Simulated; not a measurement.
## Molecular dynamics of C5H3 (part 2 of 2)

Continued. System: C5H3 (slab, 32 atoms in the cell). Method: DFT PBE-D3(BJ), scalar-relativistic, plane waves, PAW, PAW set soft_1, no spin polarisation; cutoff 420 eV, 2×2×1 k-mesh, Fermi–Dirac smearing of 0.05 eV. The input holds or restrains some coordinates. It belongs to a series of runs on one base structure; here: dynamics from the start.

Log, continued:
```
md step    64: t =    32.00 fs  T =   272.9 K  F+E_penalty+E_count = -5192.13382901 eV  E_kin = 0.564355 eV  conserved = -5191.59389970 eV  (3 SCF iters, 3 dispersion substeps)
md step    65: t =    32.50 fs  T =   288.6 K  F+E_penalty+E_count = -5192.16563165 eV  E_kin = 0.596851 eV  conserved = -5191.59417775 eV  (3 SCF iters, 3 dispersion substeps)
md step    66: t =    33.00 fs  T =   299.8 K  F+E_penalty+E_count = -5192.18794322 eV  E_kin = 0.619970 eV  conserved = -5191.59440265 eV  (4 SCF iters, 3 dispersion substeps)
md step    67: t =    33.50 fs  T =   304.7 K  F+E_penalty+E_count = -5192.19716536 eV  E_kin = 0.630120 eV  conserved = -5191.59454854 eV  (4 SCF iters, 3 dispersion substeps)
md step    68: t =    34.00 fs  T =   302.4 K  F+E_penalty+E_count = -5192.19127054 eV  E_kin = 0.625332 eV  conserved = -5191.59453395 eV  (4 SCF iters, 3 dispersion substeps)
md step    69: t =    34.50 fs  T =   293.2 K  F+E_penalty+E_count = -5192.17098196 eV  E_kin = 0.606388 eV  conserved = -5191.59427376 eV  (3 SCF iters, 3 dispersion substeps)
md step    70: t =    35.00 fs  T =   279.4 K  F+E_penalty+E_count = -5192.14093975 eV  E_kin = 0.577918 eV  conserved = -5191.59375779 eV  (9 SCF iters, 3 dispersion substeps)
automatic band count: iteration 1 solves 53 bands in place of 78: the levels show a gap, and the empty bands left out lie too high to hold charge; the band table lists the bands solved (type scf.n_extra_bands for more)
preconditioner: auto → LDOS  [insulator: Δε(μ)=0.126 eV  Ē_g=12.264 eV  σ=0.050 eV  W_gap=0.56  n_scr=76 (ndim 8)  ℏωp=16.6 eV  f_vac=0.594  D(μ)=5.10/eV (n_scr^D=20)  ε∞_Penn≈2.8  β→1.0]
md step    71: t =    35.50 fs  T =   265.1 K  F+E_penalty+E_count = -5192.10965480 eV  E_kin = 0.548292 eV  conserved = -5191.59311703 eV  (4 SCF iters, 3 dispersion substeps)
```

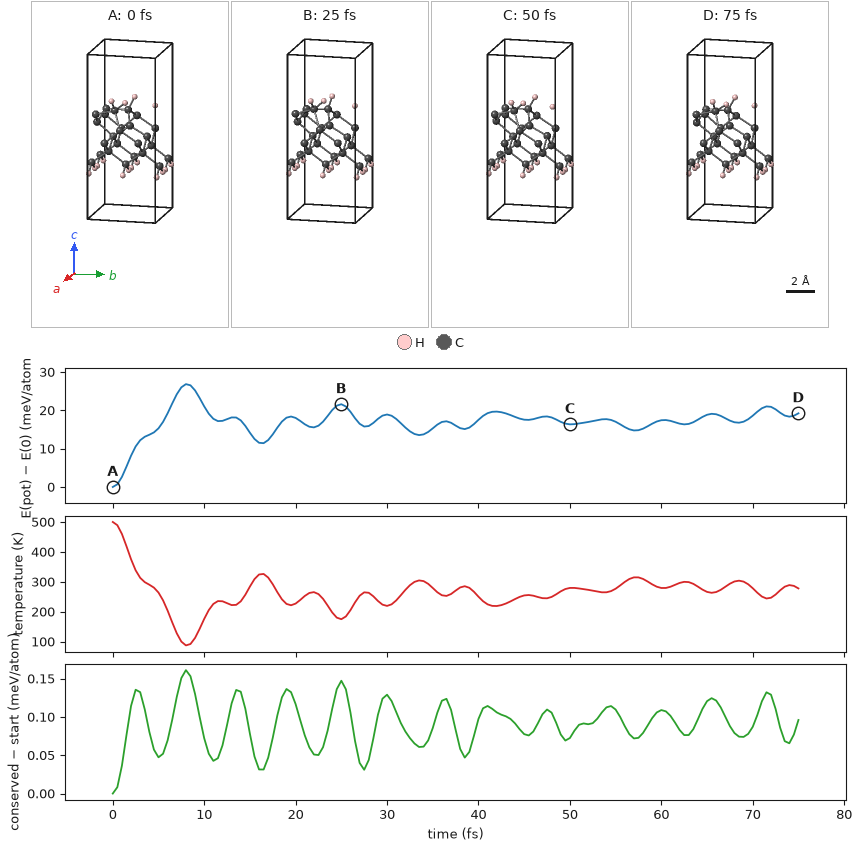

Figure 1. Frames of the molecular dynamics (ball-and-stick, simulation cell, with the vacuum cut short, seen slightly off an axis) above the curves, on which the letters mark them. The trajectory kept here has 151 frames over 75 fs. The temperature starts at 500 K, ranges from 87 to 500 K and averages 272 K over the second half. The potential energy ends 19.2 meV/atom above its first value. The conserved quantity stays within 0.16 meV/atom. With the common drift removed, the root-mean-square displacement is 0.05 Å, and H32 has moved furthest (0.14 Å).

```
automatic band count: iteration 1 solves 53 bands in place of 78: the levels show a gap, an
[...]
Free energy (F): -5192.015277 eV
Harris-Foulkes:  -5192.015277 eV  (|F-HF|=1.90e-8)
Internal energy: -5191.982304 eV  (E = F + TS)
E sigma→0 (E₀):  -5191.998790 eV
Entropy (-TS):   -0.032973 eV (-1.030 meV/atom)
Fermi energy:    1.753428 eV
--- Per-component energies (eV) ---
  E_band       = -699.518094
  E_kinetic    = 1985.263872
  E_local      = -47097.636000  (includes V_loc(G=0)·N_el)
  E_nonlocal   = 474.376436
  E_hartree    = 22713.069826
  E_xc         = -1065.679935
  E_vxc        = -1321.810871  (∫ρ·V_xc dr)
  E_paw        = -2008.831383  (= ΣΔE_a)
  E_vpaw       = -165.831673  (= ΣTr[D̂ρ^β])
  E_aug_tail   = -0.013927  (compensation charges beyond the density's cutoff)
  E_ewald      = 19810.812059
  E_disp       = -3.343252  (pairwise vdW)
  E_smearing   = -0.032973  (= −TS)
  E_closure    = 0.000000  (closes the sum)
  Σ components = -5192.015277   (vs F -5192.015277, Δ=0.00e0)
--- Forces (eV/Å), atoms counted from 1 ---
  atom   1  H     -8.87837942    -0.10873478     0.02913212
  atom   2  H      8.73409362     0.00579523    -0.01056105
  atom   3  H     -8.82343668     0.00262764    -0.01385772
  atom   4  H      8.91275344    -0.08521671     0.02592926
  atom   5  H     -8.80645059    -0.00207575    -0.03132409
  atom   6  H      8.61329944     0.07079141    -0.04055874
  atom   7  H     -8.78868763     0.11672829    -0.13735367
  atom   8  H      8.81314025    -0.01582681    -0.02363650
  atom   9  C      0.00617430    -0.02818984     1.57438486
  atom  10  C     -0.05410052    -0.12718886     1.43129102
  atom  11  C     -0.01635400     0.06950010     1.67056269
  atom  12  C      0.47478035     0.22904528     1.28547585
  atom  13  C      0.22082045    -0.21847442    -3.01053004
  atom  14  C      2.38367269     0.21666103    -3.61448826
  atom  15  C      0.01224235    -0.22131658    -0.12774821
  atom  16  C      1.13064958    -0.21231042     0.22932471
  atom  17  C     -0.20797297     1.20964151    -0.87712057
  atom  18  C     -2.04451905    -2.63757798    -0.06409072
  atom  19  C     -1.49978523     0.72764539    -0.43107434
  atom  20  C     -0.64830253    -0.12948374    -0.04474259
  atom  21  C      0.43304847    -1.04811058    -0.54957424
  atom  22  C      1.07667657     1.54107767     0.97122947
  atom  23  C     -0.55300864     1.44915193     0.07607240
  atom  24  C      0.40764353     1.15643465    -0.59452404
  atom  25  C     -0.89368234    -0.18650415     0.67108553
  atom  26  C      0.00440095    -2.27641973     1.51664714
  atom  27  C      0.69394422     0.43560426     1.35262132
  atom  28  C     -0.08461907    -0.29639538     0.52720036
  atom  29  H     -0.12950385     1.32886724    -1.04467258
  atom  30  H     -0.38715011    -0.65487442    -0.68627104
  atom  31  H     -0.82060300    -0.04149254    -0.25085106
  atom  32  H      0.71918735    -0.26933987     0.19195284
  max |Σ_I F_I| component: 6.99e-5 eV/Å
--- MD trajectory: 150 steps, t = 0.0 → 75.0 fs ---
  final state: T = 277.9 K   F+E_penalty+E_count = -5192.01527680 eV   E_kin = 0.574741 eV
  conserved energy: peak-to-peak 5.157e-3 eV (1.611e-4 eV/atom) over 75.0 fs
```

Trajectory as extended XYZ (Å, eV, eV/Å), 3 of the 151 frames kept, from step=0 to step=150:
```
32
Lattice="5.0487 0.0000 0.0000 0.0000 5.0487 0.0000 0.0000 0.0000 18.1356" Properties=species:S:1:pos:R:3:forces:R:3 step=0 time_fs=0.0 energy=-5192.63057 temperature=500.0
H     2.1598    0.0000    1.0000   -8.8789  -0.0582   0.0669
H     0.3646    0.0000    1.0000    8.7533  -0.0298  -0.0242
H     4.6842    0.0000    1.0000   -8.8217  -0.0325  -0.0310
H     2.8890    0.0000    1.0000    8.9520  -0.0547   0.0448
H     2.1598    2.5244    1.0000   -8.8003   0.0262  -0.0182
H     0.3646    2.5244    1.0000    8.7082   0.0401   0.0065
H     4.6842    2.5244    1.0000   -8.8355   0.0751  -0.0604
H     2.8890    2.5244    1.0000    8.8357   0.0354  -0.0315
C     1.2622    0.0000    1.6347   -0.1844  -0.1001   1.4414
C     3.7866    0.0000    1.6347    0.0579  -0.1257   1.2966
C     1.2622    2.5244    1.6347    0.1403   0.1226   1.5725
C     3.7866    2.5244    1.6347    0.1966   0.1579   1.3402
C     1.2622    1.2622    2.5272   -0.4644  -0.2494  -2.6825
C     3.7866    1.2622    2.5272    0.7635   0.1303  -3.0190
C     1.2622    3.7866    2.5272   -0.6865   0.0075  -0.1828
C     3.7866    3.7866    2.5272    0.2564   0.0695   0.2506
C    -0.0083    1.2568    3.3889   -0.0081  -0.0038   0.0029
C     2.5658    1.2843    3.3647    0.0077  -0.0051  -0.0114
C    -0.0007    3.7695    3.5207    0.0038   0.0072   0.0163
C     2.5336    3.7959    3.4807    0.0094   0.0157   0.0099
C     0.0541    0.0434    4.3465   -0.0157  -0.0120   0.0183
C     2.5617    0.0859    4.3540    0.0293  -0.0060   0.0151
C    -0.0057    2.4103    4.3889   -0.0287   0.0090  -0.0221
C     2.4009    2.4942    4.1615   -0.0028  -0.0104  -0.0122
C     1.3233    0.4590    5.0791    0.0037   0.0061   0.0167
C     3.8531    0.3124    5.2123    0.0125   0.0233  -0.0522
C     1.3502    2.0915    5.0957    0.0151  -0.0094   0.0609
C     4.1274    1.7965    5.6322    0.0073   0.0018  -0.0279
H     3.8292   -0.3171    6.1105   -0.0106  -0.0575   0.0158
H     1.3692    2.5809    6.0827   -0.0142   0.0089  -0.0243
H     4.8257    1.7308    6.4803    0.0173   0.0063   0.0125
H     3.2973    2.3548    6.0460   -0.0180   0.0120   0.0118
32
Lattice="5.0487 0.0000 0.0000 0.0000 5.0487 0.0000 0.0000 0.0000 18.1356" Properties=species:S:1:pos:R:3:forces:R:3 step=75 time_fs=37.5 energy=-5192.11767 temperature=270.6
H     2.1598    0.0000    1.0000   -8.8636  -0.0590   0.0563
H     0.3646    0.0000    1.0000    8.7429  -0.0533  -0.0047
H     4.6842    0.0000    1.0000   -8.7992  -0.0543  -0.0055
H     2.8890    0.0000    1.0000    8.9543  -0.0630   0.0219
H     2.1598    2.5244    1.0000   -8.7729   0.0204  -0.0143
H     0.3646    2.5244    1.0000    8.6896   0.0338  -0.0254
H     4.6842    2.5244    1.0000   -8.8175   0.0674  -0.0746
H     2.8890    2.5244    1.0000    8.8306   0.0269  -0.0459
C     1.2622    0.0000    1.6347   -0.0385  -0.1267   1.5876
C     3.7866    0.0000    1.6347   -0.2309  -0.1670   1.4729
C     1.2622    2.5244    1.6347    0.0131   0.1387   1.6092
C     3.7866    2.5244    1.6347    0.2451   0.2052   1.3670
C     1.2622    1.2622    2.5272   -0.6228  -0.2050  -2.5394
C     3.7866    1.2622    2.5272    0.6185   0.2007  -2.8245
C     1.2622    3.7866    2.5272   -0.8444  -0.4426  -0.2383
C     3.7866    3.7866    2.5272    0.1670  -0.5362   0.5062
C    -0.0158    1.2359    3.3975   -0.3390   0.7780  -0.3885
C     2.5688    1.2886    3.3682   -0.7537  -1.1319   0.2127
C     0.0074    3.7660    3.5221   -0.8058  -0.1345  -0.1574
C     2.5240    3.7421    3.5152   -0.2087   1.9914  -0.9651
C     0.0125    0.0362    4.3138    0.6707   0.0361   0.9179
C     2.5049    0.0454    4.3516    1.0245   0.8348   1.0011
C    -0.0403    2.3951    4.4145    0.1335  -0.4414  -0.2896
C     2.3238    2.4800    4.1617    1.3630  -0.9613   0.2117
C     1.2660    0.4387    5.1204    0.7971  -0.2611  -0.7392
C     3.8470    0.2754    5.2068   -1.0560   0.2049  -0.7019
C     1.3060    2.0598    5.1034   -0.0997  -0.6133  -1.2236
C     4.0998    1.7071    5.7216   -0.5531   1.1652  -1.5613
H     3.9377   -0.3366    6.0780   -0.3571  -0.9734   0.6676
H     1.3074    2.6210    5.9801    0.1567   0.8039   2.1274
H     4.7416    1.6107    6.5788    0.9619   0.0647   0.3006
H     3.2982    2.3306    6.1212   -0.2054  -0.3481  -0.2609
32
Lattice="5.0487 0.0000 0.0000 0.0000 5.0487 0.0000 0.0000 0.0000 18.1356" Properties=species:S:1:pos:R:3:forces:R:3 step=150 time_fs=75.0 energy=-5192.01528 temperature=277.9
H     2.1598    0.0000    1.0000   -8.8784  -0.1087   0.0291
H     0.3646    0.0000    1.0000    8.7341   0.0058  -0.0106
H     4.6842    0.0000    1.0000   -8.8234   0.0026  -0.0139
H     2.8890    0.0000    1.0000    8.9128  -0.0852   0.0259
H     2.1598    2.5244    1.0000   -8.8065  -0.0021  -0.0313
H     0.3646    2.5244    1.0000    8.6133   0.0708  -0.0406
H     4.6842    2.5244    1.0000   -8.7887   0.1167  -0.1374
H     2.8890    2.5244    1.0000    8.8131  -0.0158  -0.0236
C     1.2622    0.0000    1.6347    0.0062  -0.0282   1.5744
C     3.7866    0.0000    1.6347   -0.0541  -0.1272   1.4313
C     1.2622    2.5244    1.6347   -0.0164   0.0695   1.6706
C     3.7866    2.5244    1.6347    0.4748   0.2290   1.2855
C     1.2622    1.2622    2.5272    0.2208  -0.2185  -3.0105
C     3.7866    1.2622    2.5272    2.3837   0.2167  -3.6145
C     1.2622    3.7866    2.5272    0.0122  -0.2213  -0.1277
C     3.7866    3.7866    2.5272    1.1306  -0.2123   0.2293
C     0.0196    1.2075    3.3965   -0.2080   1.2096  -0.8771
C     2.6295    1.3523    3.3596   -2.0445  -2.6376  -0.0641
C     0.0656    3.7349    3.5441   -1.4998   0.7276  -0.4311
C     2.5740    3.7950    3.4750   -0.6483  -0.1295  -0.0447
C     0.0827    0.0477    4.3704    0.4330  -1.0481  -0.5496
C     2.5752    0.0620    4.3083    1.0767   1.5411   0.9712
C     0.0443    2.3616    4.3706   -0.5530   1.4492   0.0761
C     2.4271    2.4882    4.1667    0.4076   1.1564  -0.5945
C     1.3812    0.4608    5.0347   -0.8937  -0.1865   0.6711
C     3.8805    0.3681    5.2005    0.0044  -2.2764   1.5166
C     1.3679    2.0704    5.0625    0.6939   0.4356   1.3526
C     4.1611    1.8560    5.6002   -0.0846  -0.2964   0.5272
H     3.8685   -0.3597    6.1100   -0.1295   1.3289  -1.0447
H     1.4411    2.6268    6.0587   -0.3872  -0.6549  -0.6863
H     4.8885    1.8355    6.4579   -0.8206  -0.0415  -0.2509
H     3.2871    2.4342    5.9307    0.7192  -0.2693   0.1920
```

This output came from the following input.

Input:
```yaml
accuracy: low
crystal:
  lattice:
    - [5.048742, 0.0, 0.0]
    - [0.0, 5.048742, 0.0]
    - [0.0, 0.0, 18.135561]
  atoms:
    - { symbol: H, position: [0.4277868, 0.0, 0.0551403] }
    - { symbol: H, position: [0.0722132, 0.0, 0.0551403] }
    - { symbol: H, position: [0.9277868, 0.0, 0.0551403] }
    - { symbol: H, position: [0.5722132, 0.0, 0.0551403] }
    - { symbol: H, position: [0.4277868, 0.5, 0.0551403] }
    - { symbol: H, position: [0.0722132, 0.5, 0.0551403] }
    - { symbol: H, position: [0.9277868, 0.5, 0.0551403] }
    - { symbol: H, position: [0.5722132, 0.5, 0.0551403] }
    - { symbol: C, position: [0.25, 0.0, 0.0901378] }
    - { symbol: C, position: [0.75, 0.0, 0.0901378] }
    - { symbol: C, position: [0.25, 0.5, 0.0901378] }
    - { symbol: C, position: [0.75, 0.5, 0.0901378] }
    - { symbol: C, position: [0.25, 0.25, 0.1393505] }
    - { symbol: C, position: [0.75, 0.25, 0.1393505] }
    - { symbol: C, position: [0.25, 0.75, 0.1393505] }
    - { symbol: C, position: [0.75, 0.75, 0.1393505] }
    - { symbol: C, position: [-0.00163779, 0.24893154, 0.18686718] }
    - { symbol: C, position: [0.50819727, 0.25438767, 0.18552975] }
    - { symbol: C, position: [-0.00014091, 0.74663101, 0.19413335] }
    - { symbol: C, position: [0.50183274, 0.75184908, 0.19192827] }
    - { symbol: C, position: [0.01071354, 0.00860171, 0.23966539] }
    - { symbol: C, position: [0.50740168, 0.01701021, 0.24007912] }
    - { symbol: C, position: [-0.00112695, 0.47741184, 0.24200726] }
    - { symbol: C, position: [0.47555179, 0.49402278, 0.22946411] }
    - { symbol: C, position: [0.26209827, 0.09090609, 0.28006223] }
    - { symbol: C, position: [0.76318865, 0.06188228, 0.28740774] }
    - { symbol: C, position: [0.26744258, 0.41425812, 0.28097872] }
    - { symbol: C, position: [0.81751743, 0.35582357, 0.31056118] }
    - { symbol: H, position: [0.75844219, -0.06279822, 0.33693272] }
    - { symbol: H, position: [0.27119989, 0.51120413, 0.33540396] }
    - { symbol: H, position: [0.95582302, 0.34281178, 0.35732689] }
    - { symbol: H, position: [0.65309864, 0.46642105, 0.33337975] }
basis:
  ecutwfc: 420.0
kpoints:
  mp_grid: { grid: [2, 2, 1] }
hamiltonian:
  xc: pbe
  dispersion: d3bj
  pseudopotentials: { kind: paw, paw: { folder: soft_1 } }
scf:
  occupations: { method: fermi_dirac, width: 0.05 }
  lower_state_search: "off"
md:
  timestep: 0.5
  n_steps: 150
  ensemble: nvt_nose_hoover
  temperature: 500.0
  initial_velocities: maxwell_boltzmann
  seed: 921122
  nose_hoover: { tau: 100.0, chain_length: 3 }
  constraints: [{ sites: [0, 1, 2, 3, 4, 5, 6, 7, 8, 9, 10, 11, 12, 13, 14, 15] }]
```

Launch command:
```bash
dft run input.yaml --threads 1 --pin off --max-ram 3072MiB --backend cpu --events-out ev --progress --plain --runs-dir out
```

Results in brief:

```csv
quantity,value
outcome,finished
mean temperature over the second half,272 K
trajectory,"150 steps, 75 fs"
ensemble,nvt_nose_hoover
temperature in the input,500.0 K
time step,0.5 fs
electrons treated,92
potential energy (free energy of the electrons) (last step),−5192.0153 eV
Fermi energy (last step),1.753 eV
"largest force (length of the vector) (last step), held atoms and coordinates included",8.913 eV/Å
hardware,"1 thread of Arm Neoverse V2, 24 GiB of memory available, shared host"
wall time,9.9 min
peak memory,0.68 GiB
```

Notes:

The input asks for low accuracy. The k-point mesh may be coarse for a cell of this size, so the results may not be converged. So short a trajectory is not equilibrated. The mean temperature stays far from the 500 K of the thermostat over the second half: the run isn't equilibrated.
